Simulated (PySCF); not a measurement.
# C6H6 (benzene) at 6 levels

Aim: a comparison of 6 runs (BLYP/def2-SVP, M06-L/def2-SVP, PBE0/def2-SVP, SVWN5/def2-SVP, r2SCAN/def2-SVP, CCSD(T)/def2-SVP) of C6H6 (benzene). The job is set up through a Python script.

The results are computed with PySCF 2.14.0.

### 1 The molecule

C6H6: 12 atoms, total charge 0, spin state singlet. SMILES: `c1ccccc1`. The coordinates come from a GFN2-xTB relaxation.

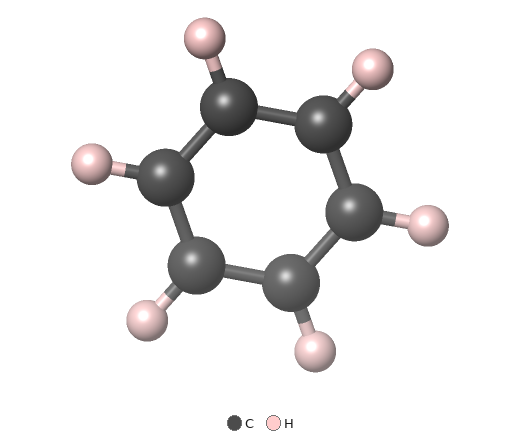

The structure, seen from a chosen angle (carbon dark grey, hydrogen pink).

### 2 The energy at BLYP/def2-SVP (run 1)

File mol.xyz:

```xyz
12

C     -0.868650    -0.985700     0.437030
C      0.373390    -0.843300     1.032660
C      1.241630     0.142700     0.595940
C      0.868200     0.986500    -0.436360
C     -0.373390     0.843640    -1.032450
C     -1.241630    -0.142400    -0.595820
H     -1.545530    -1.756030     0.777170
H      0.664350    -1.501890     1.838390
H      2.210940     0.253470     1.060310
H      1.545570     1.755880    -0.777620
H     -0.664250     1.501720    -1.838640
H     -2.210620    -0.254580    -1.060620
```

File input.py:

```python
# c1ccccc1
from pyscf import gto, dft

system = gto.M(
    atom='mol.xyz',
    verbose=3,
    basis='def2-svp',
    max_memory=1860,
)

mf = dft.RKS(system)
mf.xc = 'blyp'
mf.conv_tol = 1e-10
mf.grids.level = 5
mf.kernel()
if not mf.converged:
    mf = mf.newton().run(mf.mo_coeff, mf.mo_occ)

e_tot = mf.e_tot
print('E(%s) = %.9f' % ('BLYP', e_tot))
```

Started as:

```console
$ OMP_NUM_THREADS=1 python input.py
```

What it wrote:

```text
converged SCF energy = -231.963246628426
E(BLYP) = -231.963246628
```

It took 44 s on 1 thread of Intel Xeon at 2.70GHz, shared host; peak memory 0.62 GiB.

### 3 A single-point energy at M06-L/def2-SVP (run 2)

File input.py:

```python
from pyscf import gto, dft

mol = gto.M(
    atom='''
C     -0.868650    -0.985700     0.437030
C      0.373390    -0.843300     1.032660
C      1.241630     0.142700     0.595940
C      0.868200     0.986500    -0.436360
C     -0.373390     0.843640    -1.032450
C     -1.241630    -0.142400    -0.595820
H     -1.545530    -1.756030     0.777170
H      0.664350    -1.501890     1.838390
H      2.210940     0.253470     1.060310
H      1.545570     1.755880    -0.777620
H     -0.664250     1.501720    -1.838640
H     -2.210620    -0.254580    -1.060620
''',
    basis='def2-svp',
    verbose=3,
    max_memory=1860,
)

mf = dft.RKS(mol, xc='m06-l')
mf.conv_tol = 1e-10
mf.grids.level = 5
mf.kernel()
if not mf.converged:
    mf = mf.newton().run(mf.mo_coeff, mf.mo_occ)

energy = mf.e_tot
print('Final energy', energy)
```

Started as:

```console
$ OMP_NUM_THREADS=1 python input.py
```

What it wrote:

```text
converged SCF energy = -232.047135280252
Final energy -232.04713528025198
```

Wall time 79 s (1 thread of Intel Xeon at 2.70GHz, shared host); peak memory 0.68 GiB.

Runs 3 to 5 aren't shown in full; the table further down has their settings and results.

### 4 A single-point energy at CCSD(T)/def2-SVP (run 6)

File calc.py:

```python
from pyscf import gto, cc

molecule = gto.M(
    atom='''
C     -1.641511    -1.862703     0.825867
C      0.705605    -1.593606     1.951445
C      2.346341     0.269664     1.126163
C      1.640660     1.864215    -0.824601
C     -0.705605     1.594249    -1.951048
C     -2.346341    -0.269097    -1.125937
H     -2.920628    -3.318416     1.468638
H      1.255440    -2.838161     3.474054
H      4.178071     0.478989     2.003696
H      2.920704     3.318132    -1.469489
H     -1.255251     2.837840    -3.474526
H     -4.177466    -0.481086    -2.004281
''',
    basis='def2-svp',
    max_memory=1860,
    charge=0,
    spin=0,
    unit='bohr',
    verbose=3,
)

calc0 = molecule.RHF()
calc0.conv_tol = 1e-10
calc0.kernel()
if not calc0.converged:
    calc0 = calc0.newton().run(calc0.mo_coeff, calc0.mo_occ)

mycc = cc.CCSD(calc0, frozen=6)
mycc.kernel()
e_t = mycc.ccsd_t()
e_tot = mycc.e_tot + e_t
print('E = %.10f Eh' % e_tot)
```

Started as:

```console
$ OMP_NUM_THREADS=1 python calc.py
```

What it wrote:

```text
converged SCF energy = -230.535914358793
E(CCSD) = -231.3546741654304  E_corr = -0.818759806637627
CCSD(T) correction = -0.035405239954137
E = -231.3900794054 Eh
```

Run time: 2.2 min. Hardware: 1 thread of Intel Xeon at 2.70GHz, shared host; peak memory 1.4 GiB.

### 5 Overview of the runs

| run | level | integration grid | frozen core orbitals | energy (Eh) | dipole moment (D) of the reference | HOMO energy (eV) | LUMO energy (eV) | wall time |
| --- | --- | --- | --- | --- | --- | --- | --- | --- |
| 1 | BLYP/def2-SVP | 5 | – | -231.963247 | 0.00 | -6.01 | -0.73 | 44 s |
| 2 | M06-L/def2-SVP | 5 | – | -232.047135 | 0.00 | -6.43 | -0.80 | 79 s |
| 3 | PBE0/def2-SVP | 5 | – | -231.800857 | 0.00 | -7.29 | -0.02 | 48 s |
| 4 | SVWN5/def2-SVP | 5 | – | -229.928721 | 0.00 | -6.43 | -1.15 | 26 s |
| 5 | r2SCAN/def2-SVP | 5 | – | -231.935302 | 0.00 | -6.48 | -0.81 | 82 s |
| 6 | CCSD(T)/def2-SVP | – | 6 | -231.390079 | 0.00 | -9.23 | 3.70 | 2.2 min |

### 6 Results

```
                                          quantity          value
                               run 6: total energy  -231.39008 Eh
       run 6: dipole moment (Hartree–Fock density)         0.00 D
        run 6: HOMO energy (Hartree–Fock orbitals)       -9.23 eV
        run 6: LUMO energy (Hartree–Fock orbitals)        3.70 eV
      run 6: HOMO–LUMO gap (Hartree–Fock orbitals)       12.93 eV
run 6: correlation energy (6 core orbitals frozen)     -854.2 mEh
                             run 6: (T) correction     -35.41 mEh
                              run 6: T1 diagnostic          0.010
```

Over runs 1, 2, 3, 4, 5 the HOMO–LUMO gap runs from 5.28 eV (BLYP/def2-SVP) to 7.27 eV (PBE0/def2-SVP). Totals of different functionals can't be ranked against each other. All runs together took 6.8 min, the longest 2.2 min.
